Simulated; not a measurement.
**C3H9Cl2NSi: molecular dynamics**

Purpose: to follow the molecule's vibrations and see whether its bonds hold. The start is relaxed first. Runs: 150 steps of 1 fs at constant energy, with velocities drawn for 1500 K; 150 steps of 0.5 fs under a Nosé-Hoover thermostat at 300 K. SMILES of the start: CN(C)[Si](C)(Cl)Cl.

Program: an electronic-structure code. Level of theory: RKS B3LYP/6-31G*. These are calculated values, not measurements.

**1. Starting point**

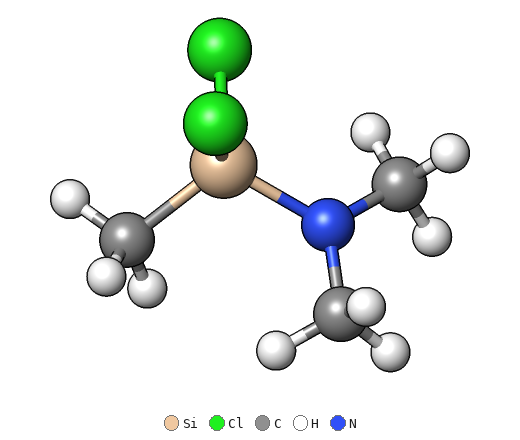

The starting structure, seen from a chosen angle (silicon light orange, chlorine green, carbon grey, hydrogen white, nitrogen blue).

As a file:

```xyz
16

Si    0.0000    0.0000    0.0000
Cl    0.0000    0.0000    2.1300
C     1.7634    0.0000   -0.6227
H     2.1111   -1.0463   -0.7509
H     1.8119    0.5276   -1.5981
H     2.4154    0.5187    0.1108
Cl   -1.0032    1.7381   -0.7093
N    -0.8572   -1.4851   -0.6061
C    -1.5991   -2.3398    0.3320
H    -1.2218   -2.1735    1.3626
H    -2.6791   -2.0872    0.2887
H    -1.4574   -3.4051    0.0541
C    -0.8082   -1.8308   -2.0340
H    -1.6103   -1.2865   -2.5747
H     0.1794   -1.5432   -2.4511
H    -0.9565   -2.9241   -2.1559
```

**2. Relaxing the start**

File input.yaml:

```yaml
crystal:
  periodic: [false, false, false]
  atoms:
    - { symbol: Si, position_ang: [0.0, 0.0, 0.0] }
    - { symbol: Cl, position_ang: [0.0, 0.0, 2.13] }
    - { symbol: C, position_ang: [1.7634, 0.0, -0.6227] }
    - { symbol: H, position_ang: [2.1111, -1.0463, -0.7509] }
    - { symbol: H, position_ang: [1.8119, 0.5276, -1.5981] }
    - { symbol: H, position_ang: [2.4154, 0.5187, 0.1108] }
    - { symbol: Cl, position_ang: [-1.0032, 1.7381, -0.7093] }
    - { symbol: "N", position_ang: [-0.8572, -1.4851, -0.6061] }
    - { symbol: C, position_ang: [-1.5991, -2.3398, 0.332] }
    - { symbol: H, position_ang: [-1.2218, -2.1735, 1.3626] }
    - { symbol: H, position_ang: [-2.6791, -2.0872, 0.2887] }
    - { symbol: H, position_ang: [-1.4574, -3.4051, 0.0541] }
    - { symbol: C, position_ang: [-0.8082, -1.8308, -2.034] }
    - { symbol: H, position_ang: [-1.6103, -1.2865, -2.5747] }
    - { symbol: H, position_ang: [0.1794, -1.5432, -2.4511] }
    - { symbol: H, position_ang: [-0.9565, -2.9241, -2.1559] }
basis:
  gaussian: { orbitals: "6-31G*" }
hamiltonian:
  xc: b3lyp
relax:
  f_tol: 0.02
  max_steps: 40
```

Launch:

```console
> dft run input.yaml --threads 4 --pin off --max-ram 5120MiB --backend cpu --events-out ev --progress --plain --runs-dir out
```

Log, cut to the lines that bear on the results:

```text
Warning: RAYON_NUM_THREADS=4 ignored (pool sized by the plan → 4); use --threads N
[...]
Functional definition: B3LYP
[...]
1518 factors; integrals over basis functions are off by at most 4.3e-4 eV
[...]
mean field -37674.11268575 eV, -1384.4981047704 hartree, gradient 1.7e-5 eV, S^2 0.000000; 0 other end points of the search recorded, 0 dependent functions left out
[...]
reference -37674.11295163 eV, -1384.4981145413 hartree; 41, 41 occupied and 94, 94 virtual orbitals, 1518 factors
relax step   1: F+E_penalty+E_count = -37674.11268575 eV  Δ(F+E_penalty+E_count) = +0.000e0 eV  max|allowed force component| = 1.709e0 eV/Å  Δτ_max = 0.0000 Å  (28 SCF iters, accepted)
[...]
relax step   3: F+E_penalty+E_count = -37674.49816469 eV  Δ(F+E_penalty+E_count) = -9.082e-2 eV  max|allowed force component| = 4.855e-1 eV/Å  Δτ_max = 0.1269 Å  (28 SCF iters, accepted)
[...]
relax step   5: F+E_penalty+E_count = -37674.54208322 eV  Δ(F+E_penalty+E_count) = -3.680e-2 eV  max|allowed force component| = 1.315e-1 eV/Å  Δτ_max = 0.0692 Å  (28 SCF iters, accepted)
[...]
relax step   7: F+E_penalty+E_count = -37674.55242156 eV  Δ(F+E_penalty+E_count) = -2.033e-3 eV  max|allowed force component| = 1.556e-1 eV/Å  Δτ_max = 0.0863 Å  (28 SCF iters, accepted)
[...]
relax step   9: F+E_penalty+E_count = -37674.55865496 eV  Δ(F+E_penalty+E_count) = -3.502e-3 eV  max|allowed force component| = 4.529e-2 eV/Å  Δτ_max = 0.0675 Å  (27 SCF iters, accepted)
[...]
relax step  10: F+E_penalty+E_count = -37674.56082487 eV  Δ(F+E_penalty+E_count) = -2.170e-3 eV  max|allowed force component| = 7.461e-2 eV/Å  Δτ_max = 0.0741 Å  (26 SCF iters, accepted)
[...]
```

**3. The log goes on: start relaxed**

The log, continued:

```text
1518 factors; integrals over basis functions are off by at most 4.2e-4 eV
mean field -37674.56158674 eV, -1384.5146015776 hartree, gradient 1.3e-5 eV, S^2 0.000000; 0 other end points of the search recorded, 0 dependent functions left out
the calculation of the forces begins
reference -37674.56185117 eV, -1384.5146112954 hartree; 41, 41 occupied and 94, 94 virtual orbitals, 1518 factors
relax step  11: F+E_penalty+E_count = -37674.56158674 eV  Δ(F+E_penalty+E_count) = -7.619e-4 eV  max|allowed force component| = 1.688e-1 eV/Å  Δτ_max = 0.1066 Å  (26 SCF iters, accepted)
these checks for a lower state are left out or cut short: starts, cluster_reference, orbital_swaps, neighbouring_geometries, increment
1518 factors; integrals over basis functions are off by at most 4.2e-4 eV
mean field -37674.56314081 eV, -1384.5146586885 hartree, gradient 5.5e-6 eV, S^2 0.000000; 0 other end points of the search recorded, 0 dependent functions left out
the calculation of the forces begins
reference -37674.56340513 eV, -1384.5146684024 hartree; 41, 41 occupied and 94, 94 virtual orbitals, 1518 factors
relax step  12: F+E_penalty+E_count = -37674.56314081 eV  Δ(F+E_penalty+E_count) = -1.554e-3 eV  max|allowed force component| = 8.658e-2 eV/Å  Δτ_max = 0.0278 Å  (30 SCF iters, accepted)
these checks for a lower state are left out or cut short: starts, cluster_reference, orbital_swaps, neighbouring_geometries, increment
1518 factors; integrals over basis functions are off by at most 4.2e-4 eV
mean field evaluation 96: about -37674.5624 eV, gradient 4.3e-1 eV
mean field -37674.56327910 eV, -1384.5146637709 hartree, gradient 7.0e-6 eV, S^2 0.000000; 0 other end points of the search recorded, 0 dependent functions left out
the calculation of the forces begins
reference -37674.56354342 eV, -1384.5146734842 hartree; 41, 41 occupied and 94, 94 virtual orbitals, 1518 factors
relax step  13: F+E_penalty+E_count = -37674.56327910 eV  Δ(F+E_penalty+E_count) = -1.383e-4 eV  max|allowed force component| = 1.076e-1 eV/Å  Δτ_max = 0.0114 Å  (24 SCF iters, accepted)
these checks for a lower state are left out or cut short: starts, cluster_reference, orbital_swaps, neighbouring_geometries, increment
1518 factors; integrals over basis functions are off by at most 4.2e-4 eV
mean field -37674.56398192 eV, -1384.5146895988 hartree, gradient 2.2e-5 eV, S^2 0.000000; 0 other end points of the search recorded, 0 dependent functions left out
the calculation of the forces begins
reference -37674.56424619 eV, -1384.5146993106 hartree; 41, 41 occupied and 94, 94 virtual orbitals, 1518 factors
relax step  14: F+E_penalty+E_count = -37674.56398192 eV  Δ(F+E_penalty+E_count) = -7.028e-4 eV  max|allowed force component| = 4.078e-2 eV/Å  Δτ_max = 0.0100 Å  (23 SCF iters, accepted)
these checks for a lower state are left out or cut short: starts, cluster_reference, orbital_swaps, neighbouring_geometries, increment
1518 factors; integrals over basis functions are off by at most 4.2e-4 eV
mean field -37674.56425787 eV, -1384.5146997397 hartree, gradient 5.5e-6 eV, S^2 0.000000; 0 other end points of the search recorded, 0 dependent functions left out
the calculation of the forces begins
reference -37674.56452237 eV, -1384.5147094599 hartree; 41, 41 occupied and 94, 94 virtual orbitals, 1518 factors
relax step  15: F+E_penalty+E_count = -37674.56425787 eV  Δ(F+E_penalty+E_count) = -2.759e-4 eV  max|allowed force component| = 2.268e-2 eV/Å  Δτ_max = 0.0333 Å  (28 SCF iters, accepted)
these checks for a lower state are left out or cut short: starts, cluster_reference, orbital_swaps, neighbouring_geometries, increment
1518 factors; integrals over basis functions are off by at most 4.2e-4 eV
mean field -37674.56453363 eV, -1384.5147098738 hartree, gradient 2.7e-5 eV, S^2 0.000000; 0 other end points of the search recorded, 0 dependent functions left out
the calculation of the forces begins
reference -37674.56479810 eV, -1384.5147195930 hartree; 41, 41 occupied and 94, 94 virtual orbitals, 1518 factors
relax step  16: F+E_penalty+E_count = -37674.56453363 eV  Δ(F+E_penalty+E_count) = -2.758e-4 eV  max|allowed force component| = 1.545e-2 eV/Å  Δτ_max = 0.0279 Å  (29 SCF iters, accepted)
these checks for a lower state are left out or cut short: starts, cluster_reference, orbital_swaps, neighbouring_geometries, increment
1518 factors; integrals over basis functions are off by at most 4.2e-4 eV
mean field -37674.56465401 eV, -1384.5147142979 hartree, gradient 2.6e-5 eV, S^2 0.000000; 0 other end points of the search recorded, 0 dependent functions left out
the calculation of the forces begins
reference -37674.56491841 eV, -1384.5147240141 hartree; 41, 41 occupied and 94, 94 virtual orbitals, 1518 factors
relax step  17: F+E_penalty+E_count = -37674.56465401 eV  Δ(F+E_penalty+E_count) = -1.204e-4 eV  max|allowed force component| = 1.394e-2 eV/Å  Δτ_max = 0.0266 Å  (28 SCF iters, accepted)
1518 factors; integrals over basis functions are off by at most 4.2e-4 eV
mean field evaluation 128: about -37674.5440 eV, gradient 9.2e-2 eV
mean field -37674.56465401 eV, -1384.5147142979 hartree, gradient 2.6e-5 eV, S^2 0.000000; 1 other end points of the search recorded, 0 dependent functions left out
the calculation of the forces begins
reference -37674.56491841 eV, -1384.5147240141 hartree; 41, 41 occupied and 94, 94 virtual orbitals, 1518 factors
Total energy: -37674.56491841 eV, -1384.5147240141 hartree
Atom 0 at     0.127035    -0.203897     0.107163 Å, force    -0.002725     0.003681    -0.006480 eV/Å
Atom 1 at     0.501636    -0.487892     2.137222 Å, force     0.003362     0.001531    -0.000546 eV/Å
Atom 2 at     1.733925     0.126198    -0.783523 Å, force     0.006286     0.002890    -0.002608 eV/Å
Atom 3 at     2.371119    -0.764949    -0.777051 Å, force    -0.008165     0.011721    -0.000210 eV/Å
Atom 4 at     1.566235     0.436356    -1.820506 Å, force     0.005247    -0.005337     0.013939 eV/Å
Atom 5 at     2.269045     0.935335    -0.276093 Å, force    -0.002453    -0.004805    -0.004756 eV/Å
Atom 6 at    -1.033418     1.545797    -0.008556 Å, force     0.005172    -0.006094     0.003242 eV/Å
Atom 7 at    -0.695968    -1.585407    -0.481946 Å, force    -0.010279    -0.000689    -0.003900 eV/Å
Atom 8 at    -1.848244    -2.164932     0.206260 Å, force    -0.004758    -0.002661     0.002674 eV/Å
Atom 9 at    -1.828676    -1.913388     1.269361 Å, force     0.001238     0.000732    -0.006938 eV/Å
Atom 10 at    -2.800155    -1.811136    -0.218446 Å, force     0.007120    -0.000990     0.001574 eV/Å
Atom 11 at    -1.820930    -3.259434     0.118237 Å, force     0.000008     0.003082     0.000625 eV/Å
Atom 12 at    -0.629170    -1.963845    -1.892232 Å, force     0.001680    -0.000798    -0.003935 eV/Å
Atom 13 at    -1.503722    -1.607522    -2.458639 Å, force     0.004754    -0.003331     0.004172 eV/Å
Atom 14 at     0.270815    -1.560347    -2.363832 Å, force    -0.006353    -0.002954     0.003441 eV/Å
Atom 15 at    -0.591127    -3.058137    -1.982018 Å, force    -0.000132     0.004021    -0.000294 eV/Å
Dipole moment:     0.101105    -0.418933    -0.520161 e Å
```

Run time: 68 s. Hardware: 4 threads of Arm Neoverse V1, shared host; peak memory 0.44 GiB.

The steps of the relaxation:

```csv
step,energy from step 1 (eV),largest force component (eV/Å)
1,0.0000,1.7094
2,-0.2947,0.7985
3,-0.3855,0.4855
4,-0.3926,0.5809
5,-0.4294,0.1315
6,-0.4377,0.0388
7,-0.4397,0.1556
8,-0.4425,0.0627
9,-0.4460,0.0453
10,-0.4481,0.0746
11,-0.4489,0.1688
12,-0.4505,0.0866
13,-0.4506,0.1076
14,-0.4513,0.0408
15,-0.4516,0.0227
16,-0.4518,0.0155
17,-0.4520,0.0139
```

Step 1 is the start.

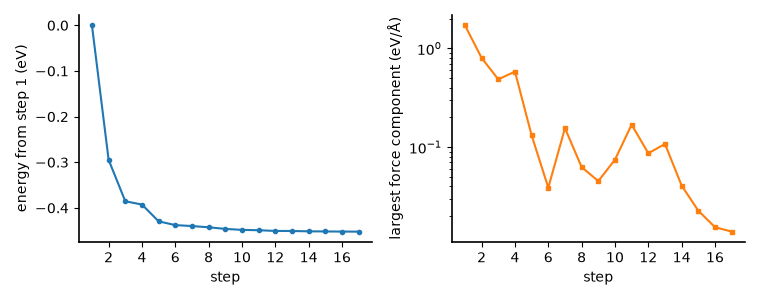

How energy and force went from step to step.

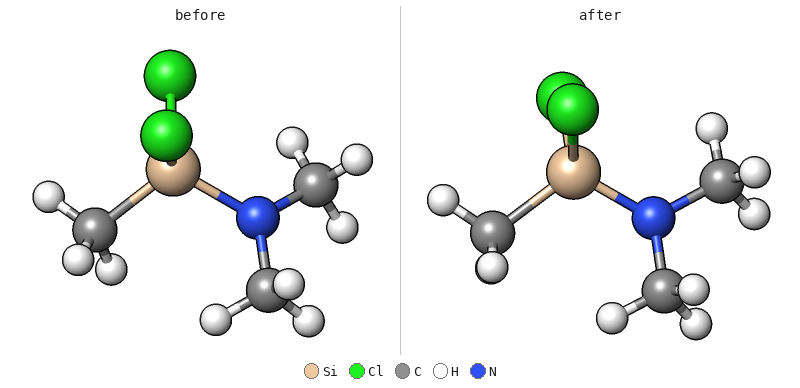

Before and after, at one scale.

After: Bond lengths (14 of 15 bonds, heavy atoms first): Si1–Cl2 2.084 Å, Si1–C3 1.867 Å, Si1–Cl7 2.103 Å, Si1–N8 1.713 Å, N8–C9 1.462 Å, N8–C13 1.462 Å, C3–H4 1.096 Å, C3–H5 1.095 Å, C3–H6 1.095 Å, C9–H10 1.093 Å, C9–H11 1.101 Å, C9–H12 1.098 Å, C13–H14 1.101 Å, C13–H15 1.093 Å. Angles (14 of 27 angles, heavy atoms first): Cl2–Si1–C3 109.5°, Cl2–Si1–Cl7 105.4°, Cl2–Si1–N8 108.2°, C3–Si1–Cl7 107.6°, C3–Si1–N8 113.1°, Cl7–Si1–N8 112.8°, Si1–N8–C9 122.5°, Si1–N8–C13 121.3°, C9–N8–C13 112.8°, Si1–C3–H4 110.7°, Si1–C3–H5 111.7°, Si1–C3–H6 109.3°, N8–C9–H10 110.6°, N8–C9–H11 111.9°.

**4. Run 1**

150 steps of 1 fs at constant energy, with velocities drawn for 1500 K, from the relaxed start.

File input.yaml:

```yaml
crystal:
  periodic: [false, false, false]
  atoms:
    - { symbol: Si, position_ang: [0.127035, -0.203897, 0.107163] }
    - { symbol: Cl, position_ang: [0.501636, -0.487892, 2.137222] }
    - { symbol: C, position_ang: [1.733925, 0.126198, -0.783523] }
    - { symbol: H, position_ang: [2.371119, -0.764949, -0.777051] }
    - { symbol: H, position_ang: [1.566235, 0.436356, -1.820506] }
    - { symbol: H, position_ang: [2.269045, 0.935335, -0.276093] }
    - { symbol: Cl, position_ang: [-1.033418, 1.545797, -0.008556] }
    - { symbol: "N", position_ang: [-0.695968, -1.585407, -0.481946] }
    - { symbol: C, position_ang: [-1.848244, -2.164932, 0.20626] }
    - { symbol: H, position_ang: [-1.828676, -1.913388, 1.269361] }
    - { symbol: H, position_ang: [-2.800155, -1.811136, -0.218446] }
    - { symbol: H, position_ang: [-1.82093, -3.259434, 0.118237] }
    - { symbol: C, position_ang: [-0.62917, -1.963845, -1.892232] }
    - { symbol: H, position_ang: [-1.503722, -1.607522, -2.458639] }
    - { symbol: H, position_ang: [0.270815, -1.560347, -2.363832] }
    - { symbol: H, position_ang: [-0.591127, -3.058137, -1.982018] }
basis:
  gaussian: { orbitals: "6-31G*" }
hamiltonian:
  xc: b3lyp
md:
  timestep: 1.0
  n_steps: 150
  ensemble: nve
  temperature: 1500.0
  initial_velocities: maxwell_boltzmann
  seed: 524620
```

Launch:

```console
> dft run input.yaml --threads 4 --pin off --max-ram 5120MiB --backend cpu --events-out ev --progress --plain --runs-dir out
```

Log, cut to the lines that bear on the results:

```text
Warning: RAYON_NUM_THREADS=4 ignored (pool sized by the plan → 4); use --threads N
[...]
Functional definition: B3LYP
[...]
1516 factors; integrals over basis functions are off by at most 4.2e-4 eV
[...]
mean field -37674.56472856 eV, -1384.5147170375 hartree, gradient 5.5e-5 eV, S^2 0.000000; 0 other end points of the search recorded, 0 dependent functions left out
[...]
reference -37674.56499138 eV, -1384.5147266959 hartree; 41, 41 occupied and 94, 94 virtual orbitals, 1516 factors
md step     0: t =     0.00 fs  T =  1500.0 K  F+E_penalty+E_count = -37674.56472856 eV  E_kin = 2.714460 eV  conserved = -37671.85026859 eV  (26 SCF iters)
[...]
md step    18: t =    18.00 fs  T =   534.5 K  F+E_penalty+E_count = -37672.78737358 eV  E_kin = 0.967209 eV  conserved = -37671.82016493 eV  (27 SCF iters)
[...]
md step    36: t =    36.00 fs  T =   698.0 K  F+E_penalty+E_count = -37673.09317328 eV  E_kin = 1.263122 eV  conserved = -37671.83005101 eV  (30 SCF iters)
[...]
md step    54: t =    54.00 fs  T =   964.5 K  F+E_penalty+E_count = -37673.59016962 eV  E_kin = 1.745354 eV  conserved = -37671.84481610 eV  (28 SCF iters)
[...]
md step    72: t =    72.00 fs  T =   640.6 K  F+E_penalty+E_count = -37672.98314178 eV  E_kin = 1.159346 eV  conserved = -37671.82379620 eV  (30 SCF iters)
md step    73: t =    73.00 fs  T =   635.6 K  F+E_penalty+E_count = -37672.96741298 eV  E_kin = 1.150149 eV  conserved = -37671.81726415 eV  (30 SCF iters)
```

**5. More of the same log: dynamics from the start**

Output, continued, cut to the lines that bear on the results:

```text
md step    74: t =    74.00 fs  T =   716.9 K  F+E_penalty+E_count = -37673.12197036 eV  E_kin = 1.297383 eV  conserved = -37671.82458728 eV  (30 SCF iters)
[...]
md step    93: t =    93.00 fs  T =   850.4 K  F+E_penalty+E_count = -37673.36356011 eV  E_kin = 1.538867 eV  conserved = -37671.82469264 eV  (30 SCF iters)
[...]
md step   112: t =   112.00 fs  T =   917.3 K  F+E_penalty+E_count = -37673.49795015 eV  E_kin = 1.659913 eV  conserved = -37671.83803764 eV  (29 SCF iters)
[...]
md step   131: t =   131.00 fs  T =   582.2 K  F+E_penalty+E_count = -37672.87127693 eV  E_kin = 1.053550 eV  conserved = -37671.81772673 eV  (30 SCF iters)
[...]
md step   149: t =   149.00 fs  T =   755.1 K  F+E_penalty+E_count = -37673.19141427 eV  E_kin = 1.366401 eV  conserved = -37671.82501288 eV  (30 SCF iters)
[...]
Atom 6 at    -0.725754     1.725409    -0.292589 Å, force    -0.879856     0.894274     0.330980 eV/Å
Atom 7 at    -1.116980    -1.415703    -0.296707 Å, force     0.652052    -0.542859    -1.630885 eV/Å
Atom 8 at    -1.207306    -2.802551     0.198086 Å, force    -1.177205     1.149214     2.431503 eV/Å
Atom 9 at    -2.010172    -3.288803    -0.319351 Å, force    -0.568333    -0.310824    -0.680381 eV/Å
Atom 10 at    -0.345529    -3.458189     0.101815 Å, force     0.616006     0.165786     0.170463 eV/Å
Atom 11 at    -1.627678    -2.746151     1.226777 Å, force     0.917532    -0.360505    -0.142161 eV/Å
Atom 12 at    -1.064965    -1.643180    -1.771256 Å, force     2.034226     0.678275    -0.007880 eV/Å
Atom 13 at    -0.021492    -1.998411    -2.124056 Å, force    -1.483102    -0.338237     0.539304 eV/Å
Atom 14 at    -1.873900    -2.305832    -2.068597 Å, force     0.075402    -0.074311    -0.256028 eV/Å
Atom 15 at    -1.124921    -0.718721    -2.301300 Å, force    -0.628817     0.996408    -0.520184 eV/Å
Dipole moment:     0.103289    -0.312575    -0.378509 e Å
```

Wall time 9.5 min (4 threads of Arm Neoverse V1, shared host); peak memory 0.44 GiB.

**6. What the atoms did**

One step in 8; energies are changes from step 0:

```
time (fs)  T (K)  potential energy change (meV/atom)  total energy change (meV/atom)
      0.0   1500                                 0.0                            0.00
      8.0    836                                77.2                            2.11
     16.0    606                               102.4                            1.37
     24.0    835                                77.1                            1.90
     32.0    820                                77.4                            0.56
     40.0    634                                99.7                            1.77
     48.0    861                                73.4                            1.14
     56.0    815                                79.5                            1.94
     64.0    934                                64.7                            0.67
     72.0    641                                98.8                            1.65
     80.0    776                                83.1                            1.22
     88.0    927                                66.5                            1.68
     96.0    938                                64.6                            1.02
    104.0    856                                74.6                            1.76
    112.0    917                                66.7                            0.76
    120.0    667                                96.3                            2.11
    128.0    662                                95.9                            1.04
    136.0    616                               101.7                            1.74
    144.0    775                                82.7                            0.75
    150.0    843                                75.4                            1.08
```

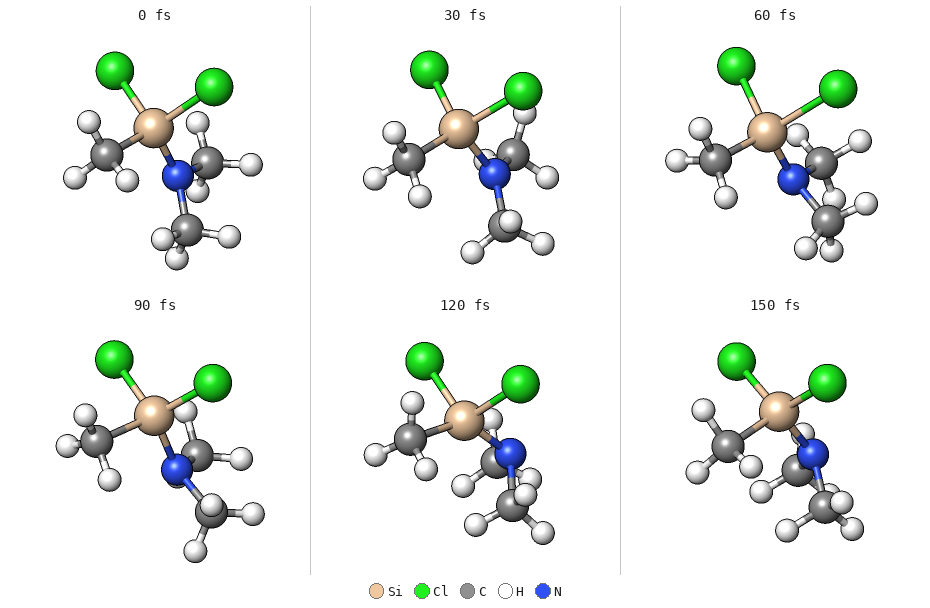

The system at six times, viewed from a free direction. Sticks join atoms within a bonding distance in each frame.

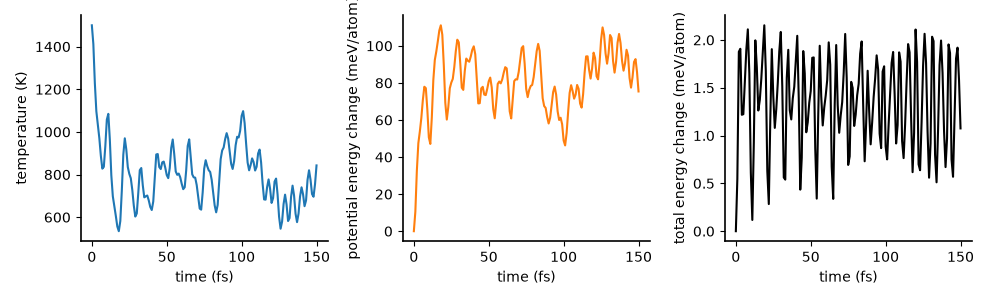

Traces against time; each panel has its own scale.

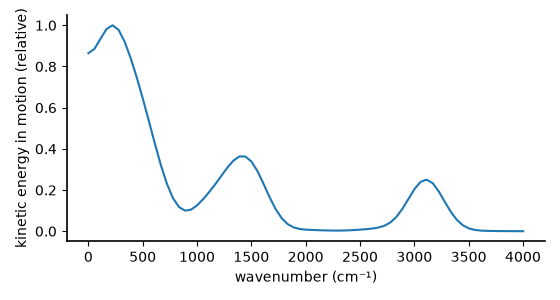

Power spectrum of the mass-weighted velocities; a run of 150 fs resolves no finer than about 440 cm⁻¹.

Maxima of the velocity power spectrum (cm⁻¹, relative height; resolution about 440 cm⁻¹): 220 (100), 1390 (36), 3110 (25).

[end of part 1 of 2]
